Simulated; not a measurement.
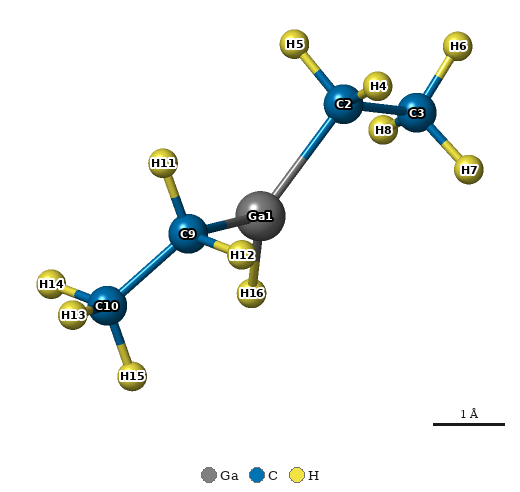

Figure 1. The structure as given in the input (ball-and-stick view, seen at a tilt; atoms are numbered from 1 in the order of the input). Sticks mark near contacts.

# C4H11Ga: a changed input and its effect

System: C4H11Ga.
Method of the first run: RHF-CCSD(T), frozen core/def2-SVP.

The geometry comes from this level: PBE-D4/def2-SVP. Text and figures count atoms from 1; the logs count them from 0 in places.

Input, the first run:
```yaml
crystal:
  periodic: [false, false, false]
  atoms:
    - {symbol: Ga, position_ang: [-0.208195, -0.367734, 0.003952]}
    - {symbol: C, position_ang: [1.750122, -0.356559, 0.378780]}
    - {symbol: C, position_ang: [2.308871, -1.596318, 1.088326]}
    - {symbol: H, position_ang: [1.992391, 0.574584, 0.937700]}
    - {symbol: H, position_ang: [2.238339, -0.221509, -0.615151]}
    - {symbol: H, position_ang: [3.413222, -1.552762, 1.211066]}
    - {symbol: H, position_ang: [1.876743, -1.720747, 2.103322]}
    - {symbol: H, position_ang: [2.078947, -2.528702, 0.531063]}
    - {symbol: C, position_ang: [-1.196385, 1.311574, -0.419083]}
    - {symbol: C, position_ang: [-2.578386, 1.138523, -1.061270]}
    - {symbol: H, position_ang: [-0.536390, 1.954054, -1.043571]}
    - {symbol: H, position_ang: [-1.280260, 1.856552, 0.550604]}
    - {symbol: H, position_ang: [-3.098067, 2.109221, -1.216888]}
    - {symbol: H, position_ang: [-2.513450, 0.645104, -2.053586]}
    - {symbol: H, position_ang: [-3.246147, 0.507141, -0.438227]}
    - {symbol: H, position_ang: [-1.001357, -1.752421, 0.042952]}
basis:
  gaussian: {orbitals: def2-SVP, initial_orbitals: start.molden}
correlation: {method: ccsd_t}
scf: {omitted_lower_state_checks: [starts]}
output: {orbitals: {seedname: orbitals}}
```

Command:
```bash
dft run in.yaml --threads 2 --pin off --events-out ev --progress --plain --max-ram 32768MiB --backend cuda --devices 0, --max-vram 18GiB
```

Hardware: 2 CPU threads, shared host.

Output (the first run):
```
Functional definition: HF
  exchange = exact_x
  correlation = 0
these checks for a lower state are left out or cut short: starts
1485 factors; integrals over basis functions are off by at most 1.2e-3 eV
mean field evaluation 1: about -56619.1607 eV, gradient 2.1e1 eV
mean field evaluation 2: about -56619.9705 eV, gradient 7.7e-1 eV
mean field evaluation 4: about -56619.9753 eV, gradient 5.2e-2 eV
mean field evaluation 8: about -56619.9753 eV, gradient 6.7e-7 eV
mean field -56619.97530296 eV, -2080.7457139861 hartree, gradient 6.7e-7 eV, S^2 0.000000; 0 other end points of the search recorded, 0 dependent functions left out
13 core orbitals not correlated: weight in the atoms' cores, before any rotation towards them, 1.000 or more for the frozen orbitals, at most 0.000 for the correlated occupied ones
reference -56619.97530296 eV, -2080.7457139861 hartree; 20, 20 occupied and 110, 110 virtual orbitals, 1485 factors
second order -21.82266821 eV of doubles, -0.00000000 eV of singles
cycle   1  -22.57541800 eV  change   -7.5e-1 eV  update   1.1e-1
cycle   2  -23.25120883 eV  change   -6.8e-1 eV  update   3.3e-2
cycle   3  -23.37430214 eV  change   -1.2e-1 eV  update   1.4e-2
cycle   4  -23.37705927 eV  change   -2.8e-3 eV  update   3.3e-3
cycle   5  -23.37729759 eV  change   -2.4e-4 eV  update   1.0e-3
cycle   6  -23.37712464 eV  change    1.7e-4 eV  update   2.8e-4
cycle   7  -23.37707286 eV  change    5.2e-5 eV  update   9.4e-5
cycle   8  -23.37706352 eV  change    9.3e-6 eV  update   2.8e-5
perturbative correction -0.72084524 eV, -0.0264905738 hartree
Total energy: -56644.07321171 eV, -2081.6312957987 hartree
Checks for a lower state left out: starts
```

The input of the second run differs as follows (lines with − go, lines with + come):
```diff
+total_charge: 1
+magnetization: {spin_polarized: true, initial_magnetization: 1}
-scf: {omitted_lower_state_checks: [starts]}
+scf: {omitted_lower_state_checks: [starts, cluster_reference]}
```

How does the second run compare with the first run?

The total energies belong to different systems, so their difference says nothing on which is more stable or more accurate. The HOMO goes from −9.90 to −14.74 eV. The LUMO goes from 1.85 to −7.13 eV.

Output (the second run):
```
Functional definition: HF
  exchange = exact_x
  correlation = 0
these checks for a lower state are left out or cut short: starts, cluster_reference
1485 factors; integrals over basis functions are off by at most 1.2e-3 eV
mean field evaluation 1: about -56610.4435 eV, gradient 1.5e1 eV
mean field evaluation 2: about -56611.4353 eV, gradient 9.3e-1 eV
mean field evaluation 4: about -56611.4529 eV, gradient 3.9e-2 eV
mean field evaluation 8: about -56611.4529 eV, gradient 3.3e-6 eV
mean field -56611.45288613 eV, -2080.4325209443 hartree, gradient 3.3e-6 eV, S^2 0.826470; 0 other end points of the search recorded, 0 dependent functions left out
13 core orbitals not correlated: weight in the atoms' cores, before any rotation towards them, 1.000 or more for the frozen orbitals, at most 0.000 for the correlated occupied ones
reference -56611.45288613 eV, -2080.4325209443 hartree; 20, 19 occupied and 110, 111 virtual orbitals, 1485 factors
second order -21.13368898 eV of doubles, -0.00000000 eV of singles
cycle   1  -21.91088611 eV  change   -7.8e-1 eV  update   1.2e-1
cycle   2  -22.63881259 eV  change   -7.3e-1 eV  update   4.0e-2
cycle   3  -22.80681464 eV  change   -1.7e-1 eV  update   2.3e-2
cycle   4  -22.80954700 eV  change   -2.7e-3 eV  update   8.7e-3
cycle   5  -22.80585656 eV  change    3.7e-3 eV  update   3.8e-3
cycle   6  -22.80439200 eV  change    1.5e-3 eV  update   1.3e-3
cycle   7  -22.80459368 eV  change   -2.0e-4 eV  update   6.3e-4
cycle   8  -22.80455334 eV  change    4.0e-5 eV  update   2.9e-4
cycle   9  -22.80462274 eV  change   -6.9e-5 eV  update   1.8e-4
cycle  10  -22.80454259 eV  change    8.0e-5 eV  update   1.2e-4
cycle  11  -22.80459260 eV  change   -5.0e-5 eV  update   9.6e-5
cycle  12  -22.80460604 eV  change   -1.3e-5 eV  update   7.4e-5
cycle  13  -22.80465123 eV  change   -4.5e-5 eV  update   5.5e-5
cycle  14  -22.80462138 eV  change    3.0e-5 eV  update   3.6e-5
cycle  15  -22.80459757 eV  change    2.4e-5 eV  update   2.0e-5
perturbative correction -0.74920938 eV, -0.0275329367 hartree
Total energy: -56635.00669307 eV, -2081.2981073842 hartree
Checks for a lower state left out: starts, cluster_reference
```

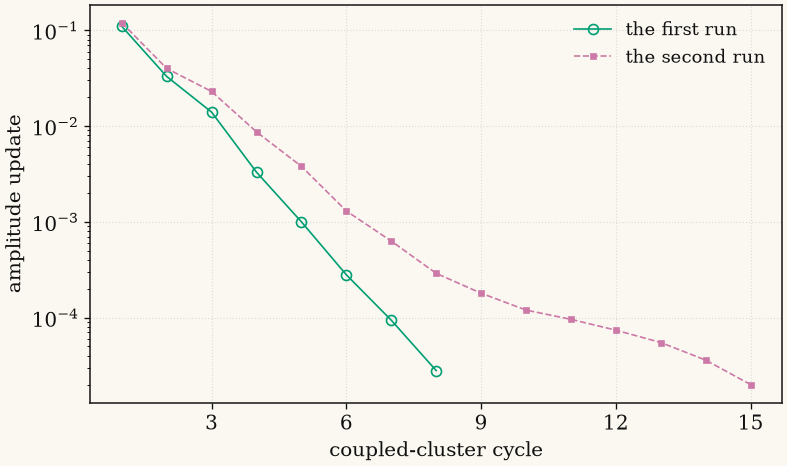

Figure 2. Convergence of the two runs: amplitude update against the coupled-cluster cycle. The first run takes 8 cycles in all, and the second run takes 15.

The two runs side by side:

| quantity | the first run | the second run |
| --- | --- | --- |
| outcome | converged | converged |
| total energy (hartree) | −2081.631296 | −2081.298107 |
| HOMO (eV) | −9.90 | −14.74 |
| LUMO (eV) | 1.85 | −7.13 |
| basis functions | 143 | 143 |
| ⟨S²⟩ | – | 0.826 |
| wall time (shared host) | 2.5 s | 8 s |

Hardware used for the timed runs behind this: one NVIDIA H100 GPU, with 2 threads of AMD EPYC 7R13. The machines and some GPUs were shared, and the program was a development build.
